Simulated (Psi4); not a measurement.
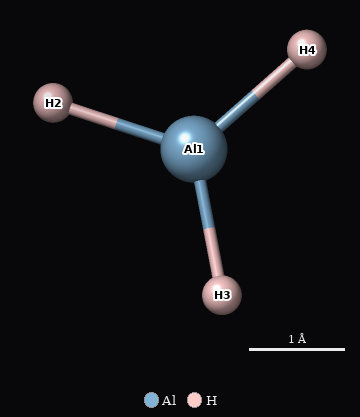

Fig. 1: The structure as given in the input (ball-and-stick view, seen at a tilt; atoms are numbered from 1 in the order of the input). Sticks mark near contacts.

**AlH3: geometry relaxation (part 1 of 4)**

System: AlH3, SMILES [AlH3].
Method: MP2/aug-cc-pVDZ, RHF (Psi4 1.11).

The geometry comes from this level: PBE0-D4/def2-TZVP.

**Input file (job.py)**
```python
import psi4

psi4.set_memory('1600 MB')
psi4.set_num_threads(1)
psi4.core.set_output_file('psi4.out', False)

geom = psi4.geometry("""
0 1
Al     0.013700    -0.014800    -0.005100
H      0.633200     0.670900     1.283600
H     -1.340800    -0.832000     0.105100
H      0.749400     0.115700    -1.403900
units angstrom
symmetry c1
""")

options = {'basis': 'aug-cc-pVDZ', 'puream': True, 'scf_type': 'df', 'num_frozen_docc': 5, 'df_basis_scf': 'cc-pvqz-jkfit', 'g_convergence': 'gau_tight', 'geom_maxiter': 50}
psi4.set_options(options)

e_tot, wfn = psi4.optimize("mp2", molecule=geom, return_wfn=True)
print(f'mp2 energy: {e_tot:.10f} Eh')
print(geom.to_string(dtype='xyz', units='Angstrom'))
```

Hardware: 1 thread of Intel Xeon (Granite Rapids), 12 GiB of memory available, shared host.

Launched with:
```bash
python job.py
```

**Output**
```
gradient() will perform analytic gradient computation.

   => Loading Basis Set <=

    Name: AUG-CC-PVDZ
    Role: ORBITAL
    Keyword: BASIS

         ---------------------------------------------------------
                                   SCF
                              RHF Reference
                        1 Threads,   1525 MiB Core
         ---------------------------------------------------------

  ==> Geometry <==

    Molecular point group: c1
    Full point group: C1

    Geometry (in Angstrom), charge = 0, multiplicity = 1:

       Center              X                  Y                   Z               Mass
    ------------   -----------------  -----------------  -----------------  -----------------
         AL          -0.000023511988     0.000033588554    -0.000003358855    26.981538530000
         H            0.619476488012     0.685733588554     1.288696641145     1.007825032230
         H           -1.354523511988    -0.817166411446     0.110196641145     1.007825032230
         H            0.735676488012     0.130533588554    -1.398803358855     1.007825032230

  Running in c1 symmetry.

  Rotational constants: A =      4.43438  B =      4.43420  C =      2.21715 [cm^-1]
  Rotational constants: A = 132939.30202  B = 132934.09030  C =  66468.35585 [MHz]
  Nuclear repulsion =   13.592190814956911

  Charge       = 0
  Multiplicity = 1
  Electrons    = 16
  Nalpha       = 8
  Nbeta        = 8

  ==> Algorithm <==

  SCF Algorithm Type is DF.
  DIIS enabled.
  MOM disabled.
  Fractional occupation disabled.
  Guess Type is SAD.
  Energy threshold   = 1.00e-10
  Density threshold  = 1.00e-10
  Integral threshold = 1.00e-12

  ==> Primary Basis <==

  Basis Set: AUG-CC-PVDZ
    Blend: AUG-CC-PVDZ
    Number of shells: 26
    Number of basis functions: 54
    Number of Cartesian functions: 56
    Spherical Harmonics?: true
    Max angular momentum: 2

   => Loading Basis Set <=

    Name: CC-PVQZ-JKFIT
    Role: JKFIT
    Keyword: DF_BASIS_SCF

  ==> Integral Setup <==

  DFHelper Memory: AOs need 0.008 GiB; user supplied 1.118 GiB.
  SCF_SUBTYPE=INCORE selected. In-core MEM_DF algorithm will be used.
  Using in-core AOs.

  ==> MemDFJK: Density-Fitted J/K Matrices <==

    J tasked:                   Yes
    K tasked:                   Yes
    wK tasked:                   No
    Memory [MiB]:              1144
    Algorithm:                 Core
    Schwarz Cutoff:           1E-12
    Mask sparsity (%):       0.0000
    Fitting Condition:        1E-10

   => Auxiliary Basis Set <=

  Basis Set: CC-PVQZ-JKFIT
    Blend: CC-PVQZ-JKFIT
    Number of shells: 79
    Number of basis functions: 301
    Number of Cartesian functions: 389
    Spherical Harmonics?: true
    Max angular momentum: 5

  Minimum eigenvalue in the overlap matrix is 1.5728489708E-03.
  Reciprocal condition number of the overlap matrix is 2.5068522704E-04.
    Using symmetric orthogonalization.

  ==> Pre-Iterations <==

  SCF Guess: Superposition of Atomic Densities via on-the-fly atomic UHF (no occupation information).

   -------------------------
    Irrep   Nso     Nmo
   -------------------------
     A         54      54
   -------------------------
    Total      54      54
   -------------------------

  ==> Iterations <==

                           Total Energy        Delta E     RMS |[F,P]|

   @DF-RHF iter SAD:  -242.99868859771297   -2.42999e+02   0.00000e+00
   @DF-RHF iter   1:  -243.62656119367534   -6.27873e-01   1.18629e-03 ADIIS/DIIS
   @DF-RHF iter   2:  -243.63198957920480   -5.42839e-03   3.18766e-04 ADIIS/DIIS
   @DF-RHF iter   3:  -243.63253704878241   -5.47470e-04   3.75564e-05 DIIS
   @DF-RHF iter   4:  -243.63254581562381   -8.76684e-06   4.50348e-06 DIIS
   @DF-RHF iter   5:  -243.63254593169765   -1.16074e-07   7.45199e-07 DIIS
   @DF-RHF iter   6:  -243.63254593494227   -3.24462e-09   6.14433e-08 DIIS
   @DF-RHF iter   7:  -243.63254593496120   -1.89289e-11   6.28644e-09 DIIS
   @DF-RHF iter   8:  -243.63254593496148   -2.84217e-13   5.14880e-10 DIIS
   @DF-RHF iter   9:  -243.63254593496151   -2.84217e-14   4.18432e-11 DIIS
  Energy and wave function converged.

  ==> Post-Iterations <==

    Orbital Energies [Eh]
    ---------------------

    Doubly Occupied:

       1A    -58.482663     2A     -4.897361     3A     -3.212750
       4A     -3.209419     5A     -3.209419     6A     -0.570054
       7A     -0.430437     8A     -0.430423

    Virtual:

       9A      0.014166    10A      0.033633    11A      0.033633
      12A      0.043152    13A      0.070389    14A      0.089791
      15A      0.110084    16A      0.110085    17A      0.136630
      18A      0.136634    19A      0.148617    20A      0.148617
      21A      0.160012    22A      0.262341    23A      0.305334
      24A      0.305335    25A      0.309625    26A      0.346513
      27A      0.346520    28A      0.363040    29A      0.405521
      30A      0.405522    31A      0.422611    32A      0.471187
      33A      0.471190    34A      0.509249    35A      0.550118
      36A      0.593891    37A      0.593904    38A      0.699717
      39A      0.699724    40A      0.854132    41A      0.872508
      42A      0.872515    43A      1.127320    44A      1.208501
      45A      1.208515    46A      1.849337    47A      1.894736
      48A      1.925435    49A      1.925437    50A      1.965128
      51A      1.965139    52A      2.015379    53A      2.203428
      54A      2.203445

    Final Occupation by Irrep:
              A
    DOCC [     8 ]
    NA   [     8 ]
    NB   [     8 ]

  @DF-RHF Final Energy:  -243.63254593496151

   => Energetics <=

    Nuclear Repulsion Energy =             13.5921908149569113
    One-Electron Energy =                -365.5644221721120175
    Two-Electron Energy =                 108.3396854221936110
    Total Energy =                       -243.6325459349615130

Computation Completed

Properties will be evaluated at   0.000000,   0.000000,   0.000000 [a0]

Properties computed using the SCF density matrix

 Multipole Moments:

 ------------------------------------------------------------------------------------
     Multipole            Electronic (a.u.)      Nuclear  (a.u.)        Total (a.u.)
 ------------------------------------------------------------------------------------

 L = 1.  Multiply by 2.5417464519 to convert [e a0] to [Debye]
 Dipole X            :         -0.0010889            0.0006119           -0.0004770
 Dipole Y            :          0.0015396           -0.0008742            0.0006655
 Dipole Z            :         -0.0001383            0.0000874           -0.0000509
 Magnitude           :                                                    0.0008203

 ------------------------------------------------------------------------------------

	total time  =          0 seconds =       0.00 minutes

  //>>>>>>>>>>>>>>>>>>>>>>>>>>>>>>>>>>>//
  //               DFMP2               //
  //<<<<<<<<<<<<<<<<<<<<<<<<<<<<<<<<<<<//

   => Loading Basis Set <=

    Name: (AUG-CC-PVDZ AUX)
    Role: RIFIT
    Keyword: DF_BASIS_MP2

	 --------------------------------------------------------
	                          DF-MP2
	      2nd-Order Density-Fitted Moller-Plesset Theory
	              RMP2 Wavefunction,   1 Threads

	 --------------------------------------------------------

   => Auxiliary Basis Set <=

  Basis Set: (AUG-CC-PVDZ AUX)
    Blend: AUG-CC-PVDZ-RI
    Number of shells: 55
    Number of basis functions: 161
    Number of Cartesian functions: 185
    Spherical Harmonics?: true
    Max angular momentum: 3

	 --------------------------------------------------------
	                 NBF =    54, NAUX =   161
	 --------------------------------------------------------
	   CLASS    FOCC     OCC    AOCC    AVIR     VIR    FVIR
	   PAIRS       5       8       3      46      46       0
	 --------------------------------------------------------

  DFHelper Memory: AOs need 0.008 GiB; user supplied 1.118 GiB.
  SCF_SUBTYPE=INCORE selected. In-core MEM_DF algorithm will be used.
  Using in-core AOs.

         ------------------------------------------------------------
                                     CPHF
         ------------------------------------------------------------

  ==> Geometry <==

    Molecular point group: c1
    Full point group: C1

    Geometry (in Angstrom), charge = 0, multiplicity = 1:

       Center              X                  Y                   Z               Mass
    ------------   -----------------  -----------------  -----------------  -----------------
         AL          -0.000023511988     0.000033588554    -0.000003358855    26.981538530000
         H            0.619476488012     0.685733588554     1.288696641145     1.007825032230
         H           -1.354523511988    -0.817166411446     0.110196641145     1.007825032230
         H            0.735676488012     0.130533588554    -1.398803358855     1.007825032230

  Nuclear repulsion =   13.592190814956911
  Reference energy  = -243.632545934961513

  ==> Basis Set <==

  Basis Set: AUG-CC-PVDZ
    Blend: AUG-CC-PVDZ
    Number of shells: 26
    Number of basis functions: 54
    Number of Cartesian functions: 56
    Spherical Harmonics?: true
    Max angular momentum: 2

   Number of roots    =         1
   Preconditioning    =    JACOBI
   Convergence cutoff =     1E-06
   Maximum iterations =       100

   => Auxiliary Basis Set <=

  Basis Set: CC-PVQZ-JKFIT
    Blend: CC-PVQZ-JKFIT
    Number of shells: 79
    Number of basis functions: 301
    Number of Cartesian functions: 389
    Spherical Harmonics?: true
    Max angular momentum: 5

  ==> CPHF Iterations <==

  => Iterations <=

             Iter  Converged  Remaining    Residual
  CGR           1          0          1   1.628E-02
  CGR           2          0          1   2.045E-03
  CGR           3          0          1   1.760E-04
  CGR           4          0          1   1.207E-05
  CGR           5          0          1   1.021E-06
  CGR           6          1          0   7.489E-08

    CGRSolver converged.

  ==> DFCorrGrad: Density-Fitted Correlated Gradients <==

    Integrals threads:           1
    Memory [GiB]:            1.118
    Schwarz Cutoff:          0E+00
    Fitting Condition:       1E-10

   => Auxiliary Basis Set <=

  Basis Set: CC-PVQZ-JKFIT
    Blend: CC-PVQZ-JKFIT
    Number of shells: 79
    Number of basis functions: 301
    Number of Cartesian functions: 389
    Spherical Harmonics?: true
    Max angular momentum: 5

	-----------------------------------------------------------
	 ==================> DF-MP2 Energies <====================
	-----------------------------------------------------------
	 Reference Energy          =    -243.6325459349615130 [Eh]
	 Singles Energy            =      -0.0000000000000000 [Eh]
	 Same-Spin Energy          =      -0.0040993905830446 [Eh]
	 Opposite-Spin Energy      =      -0.0766463974598314 [Eh]
	 Correlation Energy        =      -0.0807457880428760 [Eh]
	 Total Energy              =    -243.7132917230044029 [Eh]
	-----------------------------------------------------------
	 ================> DF-SCS-MP2 Energies <==================
	-----------------------------------------------------------
	 SCS Same-Spin Scale       =       0.3333333333333333 [-]
	 SCS Opposite-Spin Scale   =       1.2000000000000000 [-]
	 SCS Same-Spin Energy      =      -0.0013664635276815 [Eh]
	 SCS Opposite-Spin Energy  =      -0.0919756769517977 [Eh]
	 SCS Correlation Energy    =      -0.0933421404794792 [Eh]
	 SCS Total Energy          =    -243.7258880754409915 [Eh]
	-----------------------------------------------------------

  -Total Gradient:
     Atom            X                  Y                   Z
    ------   -----------------  -----------------  -----------------
       1       -0.000036371605     0.000031138066     0.000009966054
       2       -0.000086460673    -0.000116432150    -0.000194938639
       3        0.000220657263     0.000116254184    -0.000016463642
       4       -0.000097824984    -0.000030960101     0.000201436227

	total time  =          1 seconds =       0.02 minutes

    			-----------------------------------------

    			 OPTKING 3.0: for geometry optimizations

    			        with contributions from

    			-----------------------------------------

	                            ===> Fragment 1 <==

	 Z (Atomic Numbers)          Masses                          Geom
	      13.000000            26.981539         -0.00004443  0.00006347 -0.00000635
	       1.000000             1.007825          1.17064090  1.29584868  2.43528371
	       1.000000             1.007825         -2.55967847 -1.54422072  0.20824147
	       1.000000             1.007825          1.39022708  0.24667273 -2.64335525

	 - Coordinate -           - BOHR/RAD -       - ANG/DEG -
	 R(1,2)           =         2.996698           1.585784
	 R(1,3)           =         2.996649           1.585759
	 R(1,4)           =         2.996826           1.585852
	 B(2,1,3)         =         2.094449         120.003063
	 B(2,1,4)         =         2.094383         119.999314
	 B(3,1,4)         =         2.094353         119.997604
	 O(2,1,3,4)       =         0.000766           0.043899
	 O(3,1,2,4)       =        -0.000766          -0.043899
	 O(4,1,2,3)       =         0.000766           0.043901

	        --- Internal Coordinate Step in ANG or DEG, aJ/ANG or AJ/DEG ---
	-------------------------------------------------------------------------------
	           Coordinate      Previous         Force          Change          New
	           ----------      --------        ------          ------        ------
	               R(1,2)       1.58578        0.00200        0.00094       1.58673
	               R(1,3)       1.58576        0.00206        0.00097       1.58673
	               R(1,4)       1.58585        0.00186        0.00088       1.58673
	             B(2,1,3)     120.00306       -0.00000       -0.00312     119.99995
	             B(2,1,4)     119.99931        0.00000       -0.00190     119.99741
	             B(3,1,4)     119.99760        0.00000       -0.00102     119.99658
	           O(2,1,3,4)       0.04390       -0.00000       -0.81923      -0.77533
	           O(3,1,2,4)      -0.04390        0.00000        0.81923       0.77533
	           O(4,1,2,3)       0.04390       -0.00000       -0.81925      -0.77535
	-------------------------------------------------------------------------------

	                                 ==> Convergence Check <==

	Measures of convergence in internal coordinates in au.

	Criteria marked as inactive (o), active & met (*), and active & unmet ( ).

	----------------------------------------------------------------------------------------------~
	   Step    Total Energy     Delta E     Max Force     RMS Force      Max Disp      RMS Disp   ~
	----------------------------------------------------------------------------------------------~
	  Convergence Criteria              o    1.50e-05 *    1.00e-05 *    6.00e-05 *    4.00e-05 *~
	----------------------------------------------------------------------------------------------~
	     1    -243.71329172   -2.44e+02 o    2.50e-04      1.38e-04      1.43e-02      8.32e-03    ~
	----------------------------------------------------------------------------------------------

Next Geometry in Ang
	Fragment 1 (Ang)

	   Al   0.0029291056  -0.0046869721   0.0010775437
	    H   0.6188653015   0.6877098520   1.2890673235
	    H  -1.3563057193  -0.8160761215   0.1098921247
	    H   0.7351172642   0.1321875958  -1.3999504273

    Structure for next step:
    Molecular point group: c1
    Full point group: C1

    Geometry (in Angstrom), charge = 0, multiplicity = 1:

    AL           0.000373184644    -0.000600638678     0.000141864957
    H            0.616309380532     0.691796185385     1.288131644785
    H           -1.358861640301    -0.811989788076     0.108956445993
    H            0.732561343166     0.136273929249    -1.400886105983

gradient() will perform analytic gradient computation.

  ==> Geometry <==

    Molecular point group: c1
    Full point group: C1

    Geometry (in Angstrom), charge = 0, multiplicity = 1:

       Center              X                  Y                   Z               Mass
    ------------   -----------------  -----------------  -----------------  -----------------
         AL           0.000373184644    -0.000600638678     0.000141864957    26.981538530000
         H            0.616309380532     0.691796185385     1.288131644785     1.007825032230
         H           -1.358861640301    -0.811989788076     0.108956445993     1.007825032230
         H            0.732561343166     0.136273929249    -1.400886105983     1.007825032230

  Running in c1 symmetry.

  Rotational constants: A =      4.42910  B =      4.42893  C =      2.21459 [cm^-1]
  Rotational constants: A = 132781.15018  B = 132775.87276  C =  66391.68518 [MHz]
  Nuclear repulsion =   13.584217403911426

  Charge       = 0
  Multiplicity = 1
  Electrons    = 16
  Nalpha       = 8
  Nbeta        = 8

  ==> Algorithm <==
```

The Psi4 run behind this (4 atoms in its input) took 4.8 s of wall time on one thread of Intel Xeon 6975P-C (Granite Rapids). The machine was shared, so the time is rough.
